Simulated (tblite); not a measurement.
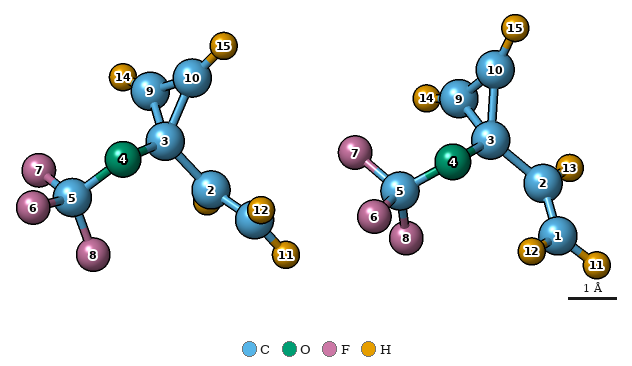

Two geometries of C6H5F3O, drawn at one scale. One is the start of a relaxation, the other its converged end. The picture is a ball-and-stick view, seen at a tilt.

Theory: GFN2-xTB geometry optimisation, gas phase in tblite. 

Q: Which one is relaxed?

A: The right one is the relaxed one. The energy falls by 46.1 kJ/mol in 131 geometry steps. H12 moves most after the best rigid fit: 1.30 Å. Largest moves by element: H 1.30 Å, F 0.67 Å, C 0.44 Å, O 0.30 Å. Among the contacts that change: O4–C5 1.401 → 1.309 Å, C3–C9 1.442 → 1.497 Å, C3–C10 1.452 → 1.496 Å, C2–C3 1.502 → 1.475 Å. Bond angles that change, for instance: C2–C3–C10 111.9° → 122.9°, C2–C3–C9 114.8° → 122.5°, O4–C3–C9 122.5° → 117.5°. Groups turn about C2–C3 by about 60°, C3–O4 by about 25°.

The GFN2-xTB geometry optimisation behind this (15 atoms in its input) took 1.3 s of wall time on one thread of Intel Xeon Platinum 8488C, with a peak memory of 0.18 GiB. The host was shared with other jobs.
